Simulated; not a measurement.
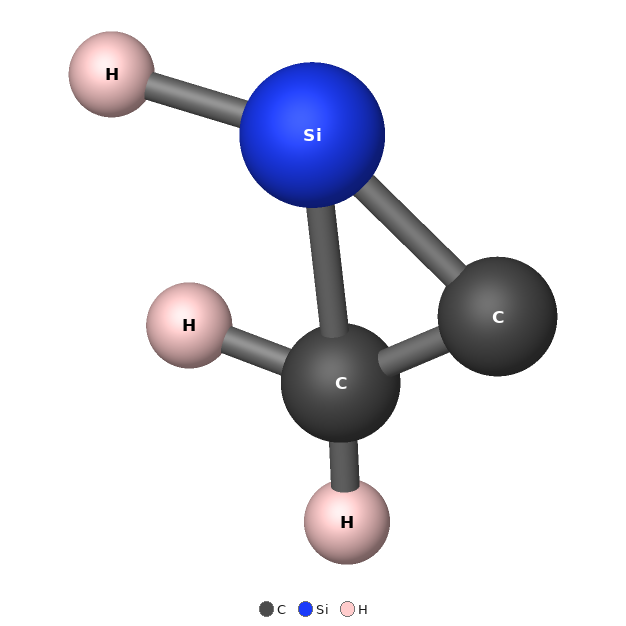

State: charge +1, singlet. The geometry was computed by an optimisation with PBE0-D4/def2-TZVP. No frequency run is at hand to confirm it as a minimum. Level of theory: RKS PBE0-D4/def2-TZVPP.

Q: Give the HOMO energy (Kohn–Sham orbital) at this level.

A: −13.62 eV.

Q: What is the HOMO–LUMO gap?

A: 4.41 eV.

The PBE0-D4/def2-TZVPP run behind this (6 atoms in its input) took 2.3 s of wall time on 2 threads of Arm Neoverse N1. The host was shared, so the time is rough. The program was a development build.
